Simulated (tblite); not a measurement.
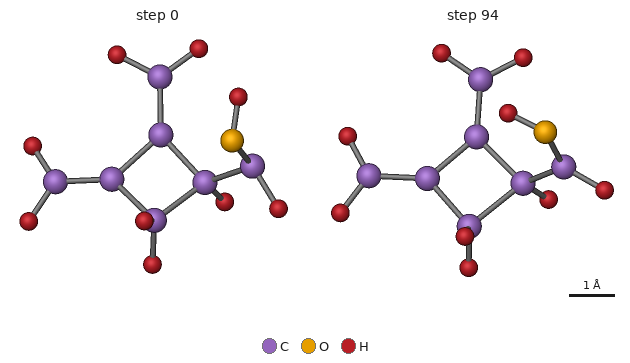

The structure of C₇H₉O (multiplicity 2) before (left) and after (right) a relaxation, at one scale.

A ball-and-stick model, seen at a tilt.

All numbers below come from GFN2-xTB geometry optimisation, gas phase (tblite). 

Question: Describe what moved and what it gained.

Answer: Over 94 geometry steps the energy falls by 0.817 eV. An H atom moves most after the best rigid fit: 1.09 Å. Largest moves by element: H 1.09 Å, C 0.29 Å, O 0.20 Å. Among the contacts that change: C–C 1.498 → 1.580 Å, C–H 1.135 → 1.074 Å, C–C 1.489 → 1.523 Å, C–C 1.496 → 1.466 Å. Bond angles that change, for instance: C–C–H 105.6° → 123.0°, C–C–H 107.9° → 115.5°, C–C–C 139.1° → 132.5°.

Timing: the GFN2-xTB geometry optimisation behind this (17 atoms in its input) took 0.48 s on one thread of Arm Neoverse V2, with a peak memory of 0.18 GiB. The host was shared, so the time is rough.
